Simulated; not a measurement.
**interstitial Tl in Tl: molecular dynamics**

Aim: see whether the interstitial stays in its void or moves on. The start is relaxed first. Runs: 120 steps of 3 fs at constant energy, with velocities drawn for 1200 K; 170 steps of 3 fs under a Langevin thermostat at 840 K. The host cell (hcp) has 12 atoms; the extra atom is the last.

Method: DFT PBE, plane waves, PAW, scalar-relativistic, no spin polarisation.

### Step 1. The structure to begin with

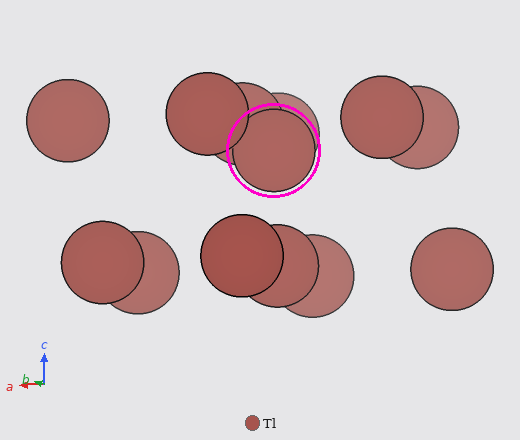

The starting structure, seen from a free direction (thallium brown). Each atom of the cell is drawn once, at one copy chosen for all pictures, so bonds across the cell's faces may be missing. Ringed: Tl13.

As a file:

```
Tl
1.0
     6.92000    0.00000    0.00000
    -5.19000    8.98934    0.00000
     0.00000    0.00000    5.53254
Tl
13
Direct
  0.00000 0.00000 0.00000
  0.16667 0.22222 0.50000
  0.00000 0.33333 0.00000
  0.16667 0.55556 0.50000
  0.00000 0.66667 0.00000
  0.16667 0.88889 0.50000
  0.50000 0.00000 0.00000
  0.66667 0.22222 0.50000
  0.50000 0.33333 0.00000
  0.66667 0.55556 0.50000
  0.50000 0.66667 0.00000
  0.66667 0.88889 0.50000
  0.01276 0.99941 0.39226
```

### Step 2. Relaxing the start

The input, input.yaml:

```yaml
accuracy: low
crystal:
  lattice:
    - [6.92, 0.0, 0.0]
    - [-5.19, 8.989344, 0.0]
    - [0.0, 0.0, 5.53254]
  atoms:
    - { symbol: Tl, position: [0.0, 0.0, 0.0] }
    - { symbol: Tl, position: [0.1666667, 0.2222222, 0.5] }
    - { symbol: Tl, position: [0.0, 0.3333333, 0.0] }
    - { symbol: Tl, position: [0.1666667, 0.5555556, 0.5] }
    - { symbol: Tl, position: [0.0, 0.6666667, 0.0] }
    - { symbol: Tl, position: [0.1666667, 0.8888889, 0.5] }
    - { symbol: Tl, position: [0.5, 0.0, 0.0] }
    - { symbol: Tl, position: [0.6666667, 0.2222222, 0.5] }
    - { symbol: Tl, position: [0.5, 0.3333333, 0.0] }
    - { symbol: Tl, position: [0.6666667, 0.5555556, 0.5] }
    - { symbol: Tl, position: [0.5, 0.6666667, 0.0] }
    - { symbol: Tl, position: [0.6666667, 0.8888889, 0.5] }
    - { symbol: Tl, position: [0.012761, -0.0005937, 0.3922623] }
basis:
  ecutwfc: 420.0
kpoints:
  mp_grid: { grid: [2, 1, 2] }
hamiltonian:
  xc: pbe
scf:
  occupations: { method: fermi_dirac, width: 0.05 }
  lower_state_search: "off"
relax:
  f_tol: 0.08
  max_steps: 25
  adjacent_minimum: "off"
```

Run with:

```
$ dft run input.yaml --threads 1 --pin off --max-ram 3072MiB --backend cpu --events-out ev --progress --plain --runs-dir out
```

The program printed, cut to the lines that bear on the results:

```text
Warning: RAYON_NUM_THREADS=1 ignored (pool sized by the plan → 1); use --threads N
[...]
Pseudopotentials: kind: paw
Pseudopotential: Tl, paw, valence charge 13, recommended cutoff 420 eV (normal), Tl.paw
Functional definition: PBE
[...]
Crystal: 13 atoms, lattice volume = 344.159 Å³
Basis set: ecut = 420 eV, 6729 PW (Γ), exchange–correlation on 96×144×80 points (8 copies of the dense FFT grid, shifted against one another)
Bands: 102, of which v1, the nominal top of the filled ones, is band 85 counted from 1 (84 counted from 0)
Symmetry: 1 space group operations
Space group: P1 (ITA 1), of the structure as read, at distance tolerance 7.0e-5 Å
k-points: 4
[...]
SCF iter   1: F=—  HF=-148752.764891 eV  |F-HF|=—  |Δ(HF+E_count)|=         —  Δρ=6.12e-3  dr2=3.62e-1  ethr=1.77e-3  ⟨swp⟩=7.5  Hψ=1833  notcnv=0  defer=9
[...]
relax step   1: F+E_penalty+E_count = -148752.68447386 eV  Δ(F+E_penalty+E_count) = +0.000e0 eV  max|allowed force component| = 2.344e1 eV/Å  Δτ_max = 0.0000 Å  (6 SCF iters, dr2 threshold 1.00e-4 eV, accepted)
[...]
relax step   5: F+E_penalty+E_count = -148770.39253058 eV  Δ(F+E_penalty+E_count) = -6.875e-1 eV  max|allowed force component| = 8.508e-1 eV/Å  Δτ_max = 0.1948 Å  (5 SCF iters, dr2 threshold 1.00e-4 eV, accepted)
[...]
relax step   6: F+E_penalty+E_count = -148770.78597514 eV  Δ(F+E_penalty+E_count) = -3.934e-1 eV  max|allowed force component| = 6.155e-1 eV/Å  Δτ_max = 0.2000 Å  (4 SCF iters, dr2 threshold 9.02e-5 eV, accepted)
```

### Step 3. The log goes on: start relaxed

Output, continued:

```text
preconditioner: auto → Kerker (q_TF=auto, 2.423 Å⁻¹)  [metal: Δε(μ)=0.104 eV  Ē_g=12.915 eV  σ=0.050 eV  W_gap=0.43  n_scr=86 (ndim 8)  ℏωp=26.0 eV  f_vac=0.000  D(μ)=9.44/eV (n_scr^D=64)]
relax step   7: F+E_penalty+E_count = -148771.12293864 eV  Δ(F+E_penalty+E_count) = -3.370e-1 eV  max|allowed force component| = 3.644e-1 eV/Å  Δτ_max = 0.2000 Å  (4 SCF iters, dr2 threshold 8.34e-5 eV, accepted)
preconditioner: auto → Kerker (q_TF=auto, 2.423 Å⁻¹)  [metal: Δε(μ)=0.104 eV  Ē_g=12.893 eV  σ=0.050 eV  W_gap=0.47  n_scr=86 (ndim 8)  ℏωp=26.0 eV  f_vac=0.000  D(μ)=8.49/eV (n_scr^D=50)]
relax step   8: F+E_penalty+E_count = -148771.40744788 eV  Δ(F+E_penalty+E_count) = -2.845e-1 eV  max|allowed force component| = 2.690e-1 eV/Å  Δτ_max = 0.1947 Å  (5 SCF iters, dr2 threshold 4.66e-5 eV, accepted)
preconditioner: auto → Resta (q_TF=auto, 2.423 Å⁻¹)  ε∞=5.1  [insulator: Δε(μ)=0.170 eV  Ē_g=12.906 eV  σ=0.050 eV  W_gap=0.54  n_scr=86 (ndim 8)  ℏωp=26.0 eV  f_vac=0.000  D(μ)=8.61/eV (n_scr^D=52)  ε∞_Penn≈5.1]
relax step   9: F+E_penalty+E_count = -148771.63098327 eV  Δ(F+E_penalty+E_count) = -2.235e-1 eV  max|allowed force component| = 2.239e-1 eV/Å  Δτ_max = 0.2000 Å  (5 SCF iters, dr2 threshold 2.54e-5 eV, accepted)
preconditioner: auto → Kerker (q_TF=auto, 2.423 Å⁻¹)  [metal: Δε(μ)=0.070 eV  Ē_g=12.907 eV  σ=0.050 eV  W_gap=0.34  n_scr=86 (ndim 8)  ℏωp=26.0 eV  f_vac=0.000  D(μ)=6.47/eV (n_scr^D=36)]
relax step  10: F+E_penalty+E_count = -148771.77773212 eV  Δ(F+E_penalty+E_count) = -1.467e-1 eV  max|allowed force component| = 1.636e-1 eV/Å  Δτ_max = 0.1950 Å  (5 SCF iters, dr2 threshold 2.73e-5 eV, accepted)
preconditioner: auto → Resta (q_TF=auto, 2.423 Å⁻¹)  ε∞=5.1  [insulator: Δε(μ)=0.122 eV  Ē_g=12.921 eV  σ=0.050 eV  W_gap=0.54  n_scr=86 (ndim 8)  ℏωp=26.0 eV  f_vac=0.000  D(μ)=4.99/eV (n_scr^D=26)  ε∞_Penn≈5.1]
relax step  11: F+E_penalty+E_count = -148771.84852105 eV  Δ(F+E_penalty+E_count) = -7.079e-2 eV  max|allowed force component| = 1.033e-1 eV/Å  Δτ_max = 0.2000 Å  (5 SCF iters, dr2 threshold 1.43e-5 eV, accepted)
preconditioner: auto → Resta (q_TF=auto, 2.423 Å⁻¹)  ε∞=5.1  [insulator: Δε(μ)=0.157 eV  Ē_g=12.927 eV  σ=0.050 eV  W_gap=0.66  n_scr=86 (ndim 8)  ℏωp=26.0 eV  f_vac=0.000  D(μ)=3.74/eV (n_scr^D=16)  ε∞_Penn≈5.1]
relax step  12: F+E_penalty+E_count = -148771.86818078 eV  Δ(F+E_penalty+E_count) = -1.966e-2 eV  max|allowed force component| = 1.034e-1 eV/Å  Δτ_max = 0.0822 Å  (6 SCF iters, accepted)
preconditioner: auto → Kerker (q_TF=auto, 2.423 Å⁻¹)  [metal: Δε(μ)=0.079 eV  Ē_g=12.926 eV  σ=0.050 eV  W_gap=0.38  n_scr=86 (ndim 8)  ℏωp=26.0 eV  f_vac=0.000  D(μ)=4.93/eV (n_scr^D=26)]
relax step  13: F+E_penalty+E_count = -148771.93762666 eV  Δ(F+E_penalty+E_count) = -6.945e-2 eV  max|allowed force component| = 1.227e-1 eV/Å  Δτ_max = 0.2000 Å  (8 SCF iters, accepted)
preconditioner: auto → Kerker (q_TF=auto, 2.423 Å⁻¹)  [metal: Δε(μ)=0.053 eV  Ē_g=12.932 eV  σ=0.050 eV  W_gap=0.26  n_scr=86 (ndim 8)  ℏωp=26.0 eV  f_vac=0.000  D(μ)=4.99/eV (n_scr^D=26)]
relax step  14: F+E_penalty+E_count = -148771.94991626 eV  Δ(F+E_penalty+E_count) = -1.229e-2 eV  max|allowed force component| = 1.402e-1 eV/Å  Δτ_max = 0.0817 Å  (5 SCF iters, dr2 threshold 1.51e-5 eV, accepted)
preconditioner: auto → Resta (q_TF=auto, 2.423 Å⁻¹)  ε∞=5.0  [insulator: Δε(μ)=0.126 eV  Ē_g=12.932 eV  σ=0.050 eV  W_gap=0.56  n_scr=86 (ndim 8)  ℏωp=26.0 eV  f_vac=0.000  D(μ)=3.57/eV (n_scr^D=14)  ε∞_Penn≈5.0]
relax step  15: F+E_penalty+E_count = -148771.97219663 eV  Δ(F+E_penalty+E_count) = -2.228e-2 eV  max|allowed force component| = 1.688e-1 eV/Å  Δτ_max = 0.2000 Å  (5 SCF iters, dr2 threshold 1.97e-5 eV, accepted)
preconditioner: auto → Resta (q_TF=auto, 2.423 Å⁻¹)  ε∞=5.0  [insulator: Δε(μ)=0.186 eV  Ē_g=12.936 eV  σ=0.050 eV  W_gap=0.73  n_scr=86 (ndim 8)  ℏωp=26.0 eV  f_vac=0.000  D(μ)=2.50/eV (n_scr^D=8)  ε∞_Penn≈5.0]
relax step  16: F+E_penalty+E_count = -148771.99386175 eV  Δ(F+E_penalty+E_count) = -2.167e-2 eV  max|allowed force component| = 7.058e-2 eV/Å  Δτ_max = 0.0615 Å  (4 SCF iters, dr2 threshold 2.85e-5 eV, accepted)
[...]
preconditioner: auto → Resta (q_TF=auto, 2.423 Å⁻¹)  ε∞=5.0  [insulator: Δε(μ)=0.180 eV  Ē_g=12.934 eV  σ=0.050 eV  W_gap=0.72  n_scr=86 (ndim 8)  ℏωp=26.0 eV  f_vac=0.000  D(μ)=2.60/eV (n_scr^D=8)  ε∞_Penn≈5.0]
SCF iter   2: F=—  HF=-148771.993863 eV  |F-HF|=—  |Δ(HF+E_count)|=   1.08e-6  Δρ=2.35e-5  dr2=2.56e-6  ethr=4.26e-9  ⟨swp⟩=1.5  Hψ=391  notcnv=0  defer=25
SCF iter   3: F=—  HF=-148771.993864 eV  |F-HF|=—  |Δ(HF+E_count)|=   6.61e-7  Δρ=6.67e-6  dr2=3.59e-7  ethr=1.51e-9  ⟨swp⟩=2.0  Hψ=456  notcnv=0  defer=25
SCF iter   4: F=-148771.993864 eV  HF=-148771.993864 eV  |F-HF|=1.54e-9  |Δ(HF+E_count)|=   3.86e-8  Δρ=1.25e-6  dr2=4.36e-9  ethr=5.92e-11  ⟨swp⟩=4.0  Hψ=1153  notcnv=0
SCF 17 converged in 4 iterations: F = -148771.993864 eV  dr2 = 4.36e-9
relax step  17: F+E_penalty+E_count = -148771.99386395 eV  Δ(F+E_penalty+E_count) = -2.204e-6 eV  max|allowed force component| = 7.062e-2 eV/Å  Δτ_max = 0.0000 Å  (4 SCF iters, accepted)
SCF converged after 4 iterations
Free energy (F): -148771.993864 eV
Harris-Foulkes:  -148771.993864 eV  (|F-HF|=1.54e-9)
Internal energy: -148771.970855 eV  (E = F + TS)
E sigma→0 (E₀):  -148771.982359 eV
Entropy (-TS):   -0.023009 eV (-1.770 meV/atom)
Fermi energy:    11.709063 eV
--- Per-component energies (eV) ---
  E_band       = 270.181523
  E_kinetic    = 4359.408067
  E_local      = -11036.637990  (includes V_loc(G=0)·N_el)
  E_nonlocal   = 4122.930257
  E_hartree    = 4118.701085
  E_xc         = -3009.088750
  E_vxc        = -1861.746464  (∫ρ·V_xc dr)
  E_paw        = -132137.675157  (= ΣΔE_a)
  E_vpaw       = -3551.174869  (= ΣTr[D̂ρ^β])
  E_aug_tail   = 0.000437  (compensation charges beyond the density's cutoff)
  E_ewald      = -15189.608803
  E_smearing   = -0.023009  (= −TS)
  E_closure    = 0.000000  (closes the sum)
  Σ components = -148771.993864   (vs F -148771.993864, Δ=0.00e0)
--- Forces (eV/Å), atoms counted from 1 ---
  atom   1  Tl     0.02731119    -0.00841465     0.03894617
  atom   2  Tl     0.02285014    -0.04264395     0.00046599
  atom   3  Tl     0.07062181    -0.00859695    -0.01479796
  atom   4  Tl    -0.01587238    -0.06235109     0.00011377
  atom   5  Tl    -0.00497107     0.05524920    -0.00558487
  atom   6  Tl     0.01287165     0.01075455    -0.00195853
  atom   7  Tl     0.01042515     0.04963170     0.00790362
  atom   8  Tl    -0.03176783     0.01556480    -0.04789195
  atom   9  Tl    -0.05809464    -0.02501177     0.04709367
  atom  10  Tl     0.00165437    -0.05195794    -0.04005851
  atom  11  Tl     0.02579017     0.04420115     0.02168865
  atom  12  Tl    -0.02287205    -0.01519423     0.02193193
  atom  13  Tl    -0.03794637     0.03876497    -0.02785496
  max |Σ_I F_I| component: 4.21e-6 eV/Å
--- Relaxed structure (17 steps of the walk, 17 accepted, 0 SCFs on fresh bases) ---
  F+E_penalty+E_count = -148771.99386395 eV   max|allowed force component| = 7.062e-2 eV/Å
  atoms:
    - { symbol: Tl, position: [0.07908791957124922, -0.0471119555581614, -0.19990609527073996] }
    - { symbol: Tl, position: [0.24009003545696853, 0.3018216046296395, 0.6465352618783693] }
    - { symbol: Tl, position: [-0.013416577982338695, 0.34028264617939613, 0.08801754359642935] }
    - { symbol: Tl, position: [0.14793506958159502, 0.5526750623006959, 0.5181704429811116] }
    - { symbol: Tl, position: [-0.07600603405603612, 0.6078581701355525, -0.04215373349909621] }
    - { symbol: Tl, position: [0.1780218279668092, 0.8520526368892396, 0.3270414685273656] }
    - { symbol: Tl, position: [0.573214138559094, 0.024343910813257662, 0.015625998983998655] }
    - { symbol: Tl, position: [0.6326329314182051, 0.2035884051718851, 0.5587760609179238] }
    - { symbol: Tl, position: [0.4658756745134036, 0.31271779462007143, 0.11823679430854311] }
    - { symbol: Tl, position: [0.7032940054543799, 0.5930055670024054, 0.48070315605845587] }
    - { symbol: Tl, position: [0.4993433055164743, 0.6787268756669413, 0.039504945817119816] }
    - { symbol: Tl, position: [0.588085787535905, 0.8590381247105529, 0.5647494865812304] }
    - { symbol: Tl, position: [-0.005396883535709093, 0.05374085743852477, 0.27696096911928897] }
```

Run time: 77 s. Hardware: 1 thread of Arm Neoverse V2, shared host; peak memory 0.55 GiB.

Step by step:

| step | energy from step 1 (eV/cell) | largest force component (eV/Å) |
| --- | --- | --- |
| 1 | 0.0000 | 23.4381 |
| 2 | -9.4731 | 11.1902 |
| 3 | -14.8696 | 5.1375 |
| 4 | -17.0205 | 1.8135 |
| 5 | -17.7081 | 0.8508 |
| 6 | -18.1015 | 0.6155 |
| 7 | -18.4385 | 0.3644 |
| 8 | -18.7230 | 0.2690 |
| 9 | -18.9465 | 0.2239 |
| 10 | -19.0933 | 0.1636 |
| 11 | -19.1640 | 0.1033 |
| 12 | -19.1837 | 0.1034 |
| 13 | -19.2532 | 0.1227 |
| 14 | -19.2654 | 0.1402 |
| 15 | -19.2877 | 0.1688 |
| 16 | -19.3094 | 0.0706 |
| 17 | -19.3094 | 0.0706 |

Step 1 is the start. Step 17 solves the same geometry again.

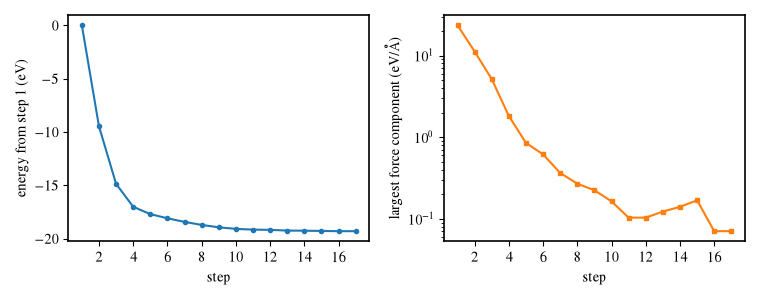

How energy and force went from step to step.

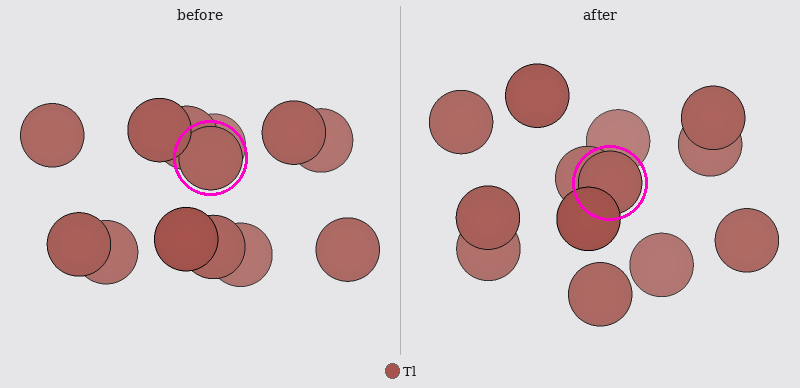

The structure before (left) and after (right), drawn at the same scale. Each atom of the cell is drawn once, at one copy chosen for all pictures, so bonds across the cell's faces may be missing.

Largest move: Tl1, 1.42 Å.

### Step 4. Run 1

120 steps of 3 fs at constant energy, with velocities drawn for 1200 K, from the relaxed start.

The input, input.yaml:

```yaml
accuracy: low
crystal:
  lattice:
    - [6.92, 0.0, 0.0]
    - [-5.19, 8.989344, 0.0]
    - [0.0, 0.0, 5.53254]
  atoms:
    - { symbol: Tl, position: [0.07908792, -0.04711196, -0.1999061] }
    - { symbol: Tl, position: [0.24009004, 0.3018216, 0.64653526] }
    - { symbol: Tl, position: [-0.01341658, 0.34028265, 0.08801754] }
    - { symbol: Tl, position: [0.14793507, 0.55267506, 0.51817044] }
    - { symbol: Tl, position: [-0.07600603, 0.60785817, -0.04215373] }
    - { symbol: Tl, position: [0.17802183, 0.85205264, 0.32704147] }
    - { symbol: Tl, position: [0.57321414, 0.02434391, 0.015626] }
    - { symbol: Tl, position: [0.63263293, 0.20358841, 0.55877606] }
    - { symbol: Tl, position: [0.46587567, 0.31271779, 0.11823679] }
    - { symbol: Tl, position: [0.70329401, 0.59300557, 0.48070316] }
    - { symbol: Tl, position: [0.49934331, 0.67872688, 0.03950495] }
    - { symbol: Tl, position: [0.58808579, 0.85903812, 0.56474949] }
    - { symbol: Tl, position: [-0.00539688, 0.05374086, 0.27696097] }
basis:
  ecutwfc: 420.0
kpoints:
  mp_grid: { grid: [2, 1, 2] }
hamiltonian:
  xc: pbe
scf:
  occupations: { method: fermi_dirac, width: 0.05 }
  lower_state_search: "off"
md:
  timestep: 3
  n_steps: 120
  ensemble: nve
  temperature: 1200.0
  initial_velocities: maxwell_boltzmann
  seed: 345850
```

Run with:

```
$ dft run input.yaml --threads 1 --pin off --max-ram 3072MiB --backend cpu --events-out ev --progress --plain --runs-dir out
```

The program printed, cut to the lines that bear on the results:

```text
Warning: md: disabling space-group detection — thermal motion breaks the input geometry's symmetry, so no spatial operation reduces the k-mesh or symmetrises the density; time reversal is kept, so that k and −k are solved as one point where they differ and the mesh holds both, and exact [...]
Warning: RAYON_NUM_THREADS=1 ignored (pool sized by the plan → 1); use --threads N
[...]
Pseudopotentials: kind: paw
Pseudopotential: Tl, paw, valence charge 13, recommended cutoff 420 eV (normal), Tl.paw
Functional definition: PBE
[...]
Crystal: 13 atoms, lattice volume = 344.159 Å³
[...]
md step    12: t =    36.00 fs  T =   888.3 K  F+E_penalty+E_count = -148771.51004947 eV  E_kin = 1.377851 eV  conserved = -148770.13219799 eV  (3 SCF iters)
[...]
md step    16: t =    48.00 fs  T =   705.1 K  F+E_penalty+E_count = -148771.22564897 eV  E_kin = 1.093732 eV  conserved = -148770.13191679 eV  (3 SCF iters)
md step    17: t =    51.00 fs  T =   662.0 K  F+E_penalty+E_count = -148771.15864492 eV  E_kin = 1.026798 eV  conserved = -148770.13184727 eV  (2 SCF iters)
md step    18: t =    54.00 fs  T =   621.4 K  F+E_penalty+E_count = -148771.09557840 eV  E_kin = 0.963796 eV  conserved = -148770.13178243 eV  (2 SCF iters)
```

### Step 5. The output, continued: dynamics from the start

The log, continued, cut to the lines that bear on the results:

```text
md step    19: t =    57.00 fs  T =   583.9 K  F+E_penalty+E_count = -148771.03749972 eV  E_kin = 0.905775 eV  conserved = -148770.13172429 eV  (2 SCF iters)
[...]
md step    33: t =    99.00 fs  T =   525.6 K  F+E_penalty+E_count = -148770.94737024 eV  E_kin = 0.815330 eV  conserved = -148770.13204060 eV  (3 SCF iters)
[...]
  atom   4  Tl     0.01910087     0.01636534     0.18875276
  atom   5  Tl     0.52549297     0.70102852     1.14325764
  atom   6  Tl     0.03205014    -0.60060493    -0.17675445
  atom   7  Tl     0.11276651     0.38882624    -0.19951648
  atom   8  Tl     0.30817585    -0.01432379    -0.01655723
[...]
--- MD trajectory: 120 steps, t = 0.0 → 360.0 fs ---
  final state: T = 663.8 K   F+E_penalty+E_count = -148771.16185960 eV   E_kin = 1.029696 eV
  conserved energy: peak-to-peak 9.341e-4 eV (7.185e-5 eV/atom) over 360.0 fs
```

Wall time 7.6 min (1 thread of Arm Neoverse V2, shared host); peak memory 0.7 GiB.

### Step 6. The trajectory

One step in 7; energies are changes from step 0; msd is the mean square displacement from the start, the centre of mass held:

| time (fs) | T (K) | potential energy change (meV/atom) | total energy change (meV/atom) | msd Tl (Å²) |
| --- | --- | --- | --- | --- |
| 0.0 | 1200 | 0.0 | 0.00 | 0.000 |
| 21.0 | 1088 | 13.4 | 0.01 | 0.006 |
| 42.0 | 796 | 48.2 | 0.04 | 0.021 |
| 63.0 | 521 | 81.1 | 0.07 | 0.040 |
| 84.0 | 455 | 89.0 | 0.06 | 0.056 |
| 105.0 | 563 | 76.0 | 0.03 | 0.070 |
| 126.0 | 644 | 66.3 | 0.01 | 0.083 |
| 147.0 | 577 | 74.4 | 0.02 | 0.096 |
| 168.0 | 432 | 91.7 | 0.05 | 0.108 |
| 189.0 | 385 | 97.3 | 0.06 | 0.117 |
| 210.0 | 479 | 86.1 | 0.04 | 0.122 |
| 231.0 | 600 | 71.6 | 0.02 | 0.126 |
| 252.0 | 649 | 65.7 | 0.02 | 0.130 |
| 273.0 | 611 | 70.4 | 0.03 | 0.135 |
| 294.0 | 545 | 78.2 | 0.05 | 0.140 |
| 315.0 | 553 | 77.2 | 0.04 | 0.143 |
| 336.0 | 624 | 68.7 | 0.03 | 0.146 |
| 357.0 | 663 | 64.1 | 0.03 | 0.149 |
| 360.0 | 664 | 64.0 | 0.03 | 0.150 |

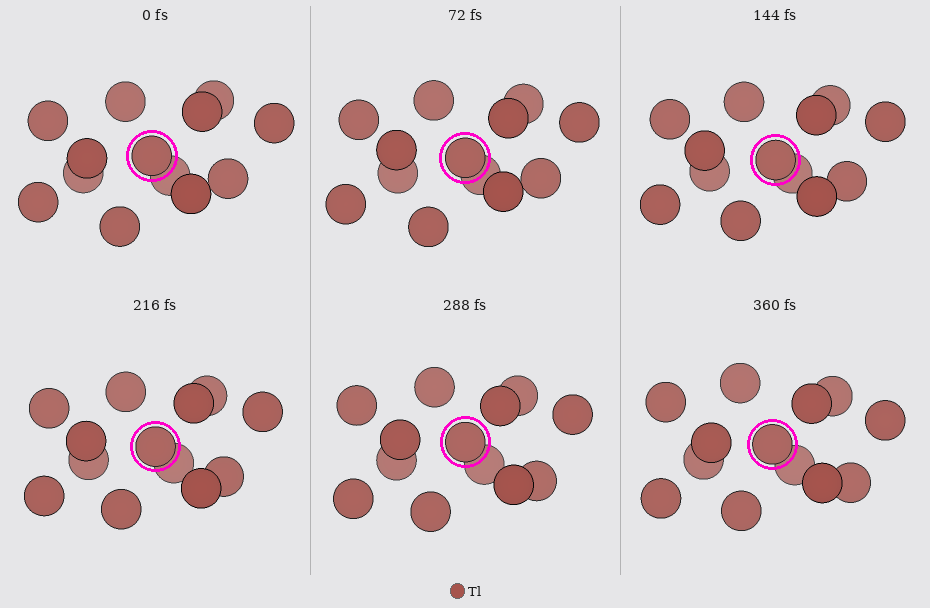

Six frames of the run, seen slightly off an axis. Each atom of the cell is drawn once, at one copy chosen for all pictures, so bonds across the cell's faces may be missing. Atoms are followed across the cell's faces.

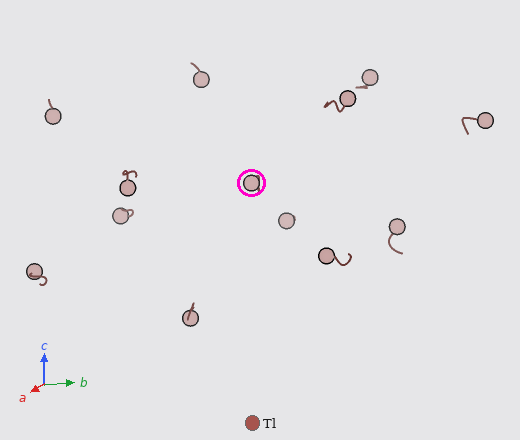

The track of every atom over the whole run, drawn from its starting place (pale balls).

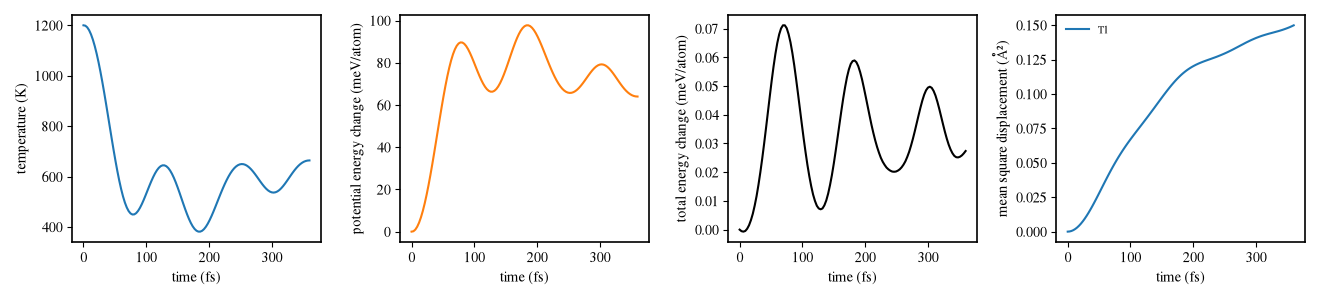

Time series of the run, each on its own scale.

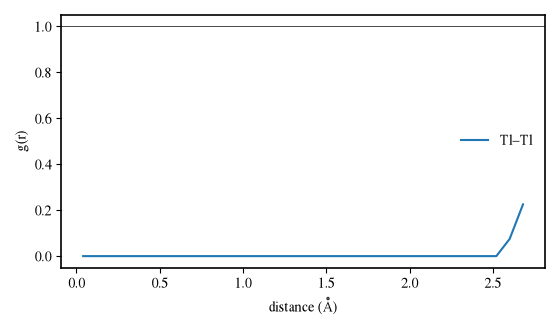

Pair distribution functions over the second half of the run, in bins of 0.08 Å, lightly smoothed, out to 2.8 Å.

[end of part 1 of 2]
